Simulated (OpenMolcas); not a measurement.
## Run report: Al2H4 (charge −1), geometry relaxation (part 4 of 4)

The same run, continued: Al2H4, charge −1, multiplicity 2; HF/ANO-XS-MB, UHF, BSS, PCM solvent chlorobenzene (OpenMolcas 26.06). The run did not end well. The geometry comes from this level: GFN2-xTB.

Geometry of the input (Å):
```
Al -0.8541  -0.9475  0.0105
Al 0.4499  1.1689  0.2433
H  -2.1960  -1.7681  0.2746
H  0.3663  -1.6390  -0.7642
H  1.6916  0.5121  -0.5277
H  0.5423  2.6737  0.7635
```

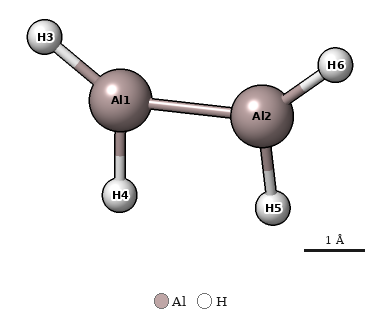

**Figure 1.** The geometry at step 3 of the log (ball-and-stick view, seen at a tilt; atoms are numbered from 1 in the order of the input).

Trajectory as extended XYZ (Å, eV, eV/Å), 6 frames, from step=0 to step=5:
```
6
Properties=species:S:1:pos:R:3:forces:R:3 step=0 energy=-13258.51197
Al   -0.8541   -0.9475    0.0105   -2.5961   9.7666   6.8089
Al    0.4499    1.1689    0.2433  -12.7713  -6.8252   5.3670
H    -2.1960   -1.7681    0.2746  -14.0692   1.9119   5.4041
H     0.3663   -1.6390   -0.7642   12.3357   4.4778 -31.2948
H     1.6916    0.5121   -0.5277   13.3375   4.9263 -38.9731
H     0.5423    2.6737    0.7635   -6.5517  14.6972   8.4102
6
Properties=species:S:1:pos:R:3:forces:R:3 step=1 energy=-13269.10094
Al   -0.8436   -0.9646    0.0033   15.7735  16.9792   5.2974
Al    0.4781    1.1355    0.2407  -32.1111  -8.6274  14.8813
H    -2.2655   -1.6815    0.3180  -62.6099  14.5044 -18.8948
H     0.4042   -1.6963   -0.7819    8.5599   7.6770 -31.7567
H     1.7938    0.5480   -0.5778    9.0858  -8.6469 -117.5196
H     0.4330    2.6589    0.7977   -1.5333  22.0665  49.5800
6
Properties=species:S:1:pos:R:3:forces:R:3 step=2 energy=-13297.86534
Al   -0.8367   -0.9635   -0.0052   47.2297  24.1877  -2.1898
Al    0.4928    1.1228    0.2548  -133.4534  32.7965  92.3143
H    -2.2999   -1.6458    0.3084  -133.9574  22.3072 -54.7341
H     0.4503   -1.7084   -0.7399    0.1557   0.5425 -17.2051
H     1.7985    0.5373   -0.6496  101.1759 -83.1618 -591.0932
H     0.3950    2.6577    0.8315   10.3568  25.1461  69.5807
6
Properties=species:S:1:pos:R:3:forces:R:3 step=3 energy=-13404.00891
Al   -0.8389   -0.9564   -0.0114   66.8614  29.3467  -6.4087
Al    0.5059    1.1153    0.2696  -542.1316 219.7578 413.5745
H    -2.3153   -1.6341    0.2917  -183.3813  29.9725 -71.4640
H     0.4714   -1.7097   -0.6959   -1.5542  -2.4819  -8.9265
H     1.8019    0.5318   -0.7062  1508.9704 -994.1287 -3274.5262
H     0.3751    2.6531    0.8522   16.9478  23.2170  67.5739
6
Properties=species:S:1:pos:R:3 step=4 energy=-13699.11425
Al   -0.8433   -0.9495   -0.0134
Al    0.5186    1.1097    0.2708
H    -2.3233   -1.6258    0.2899
H     0.4750   -1.7059   -0.6736
H     1.8248    0.5294   -0.7430
H     0.3481    2.6422    0.8694
6
Properties=species:S:1:pos:R:3 step=5 energy=-15053.85938
Al   -0.8440   -0.9417   -0.0091
Al    0.5273    1.1074    0.2713
H    -2.3261   -1.6202    0.2835
H     0.4827   -1.6873   -0.6596
H     1.8370    0.5039   -0.7635
H     0.3232    2.6380    0.8773
```

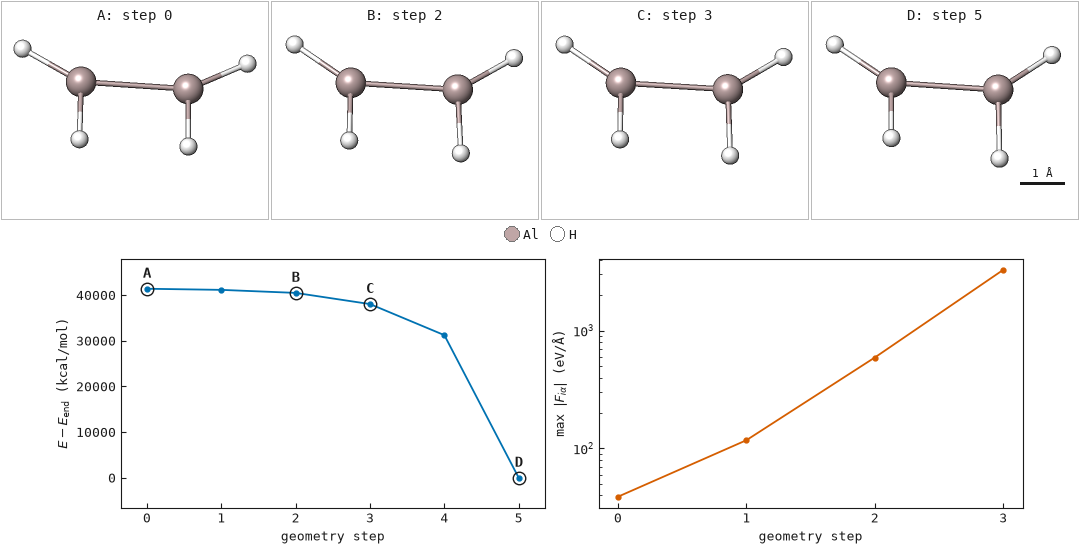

**Figure 2.** Frames of the relaxation (ball-and-stick view, seen at a tilt) above the curves, on which the letters mark them (steps are counted from 0).

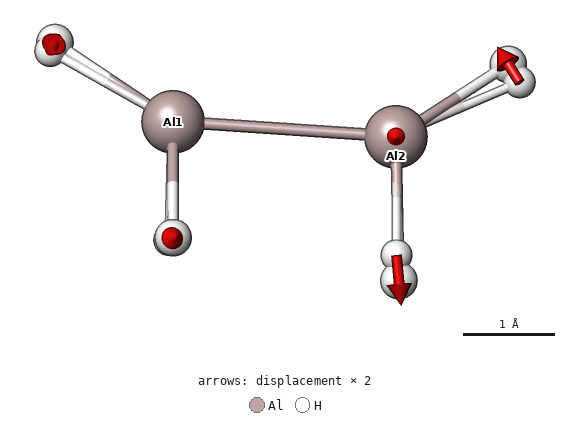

**Figure 3.** Start (faint) and end (solid) with the displacements as red arrows, magnified 2 times (ball-and-stick view, seen at a tilt). The two geometries are laid on each other by the best rigid fit. The relaxation stopped without meeting its thresholds, so the last structure isn't shown to be converged. The energy falls by 41401.7 kcal/mol in 5 geometry steps. H5 moves most after the best rigid fit: 0.28 Å. By element the largest moves are H 0.28 Å, Al 0.10 Å. Among the contacts that change: Al2–H5 1.602 → 1.775 Å, Al1–H3 1.595 → 1.656 Å, Al1–H4 1.602 → 1.655 Å, Al1–Al2 2.497 → 2.481 Å. Among the angles that change: Al1–Al2–H6 149.4° → 137.3°, H5–Al2–H6 119.9° → 128.1°, H3–Al1–H4 119.9° → 127.0°. (Atoms are counted from 1 in the order of the input.)

What the run reported:

- outcome: not converged
- basis functions: 22
- wall time: 22 s
- peak memory: 0.23 GiB

The run did not converge. Its last values aren't those of a finished run.

Hardware used: one thread of Intel Xeon Platinum 8375C (Ice Lake). The host was shared with other jobs.
